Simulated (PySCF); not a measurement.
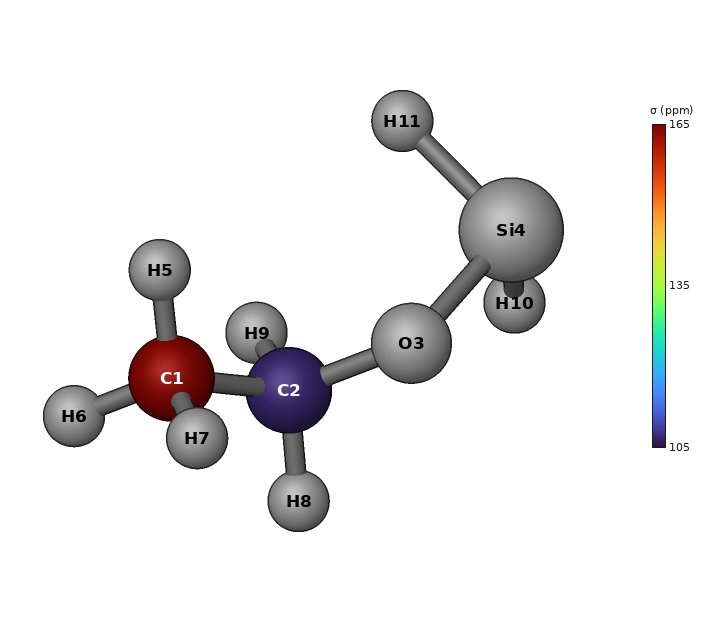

Atoms are coloured by their isotropic NMR shieldings (C only, the others grey). The species has charge −1 and is a spin singlet. Geometry: an image of a reaction path computed with GFN2-xTB, not a minimum. Properties computed with GIAO PBE0/pcSseg-1 NMR shielding, non-relativistic, gas phase (PySCF 2.14.0).

Give the isotropic NMR shieldings of the C atoms atom by atom.

| atom | σ (ppm) |
| --- | --- |
| C1 | 164.1 |
| C2 | 106.9 |

Cost: the PBE0/pcSseg-1 NMR shielding run behind this (11 atoms in its input) took 6.9 s of wall time on one thread of Intel Xeon Platinum 8488C, with a peak memory of 0.53 GiB. The host was shared with other jobs.
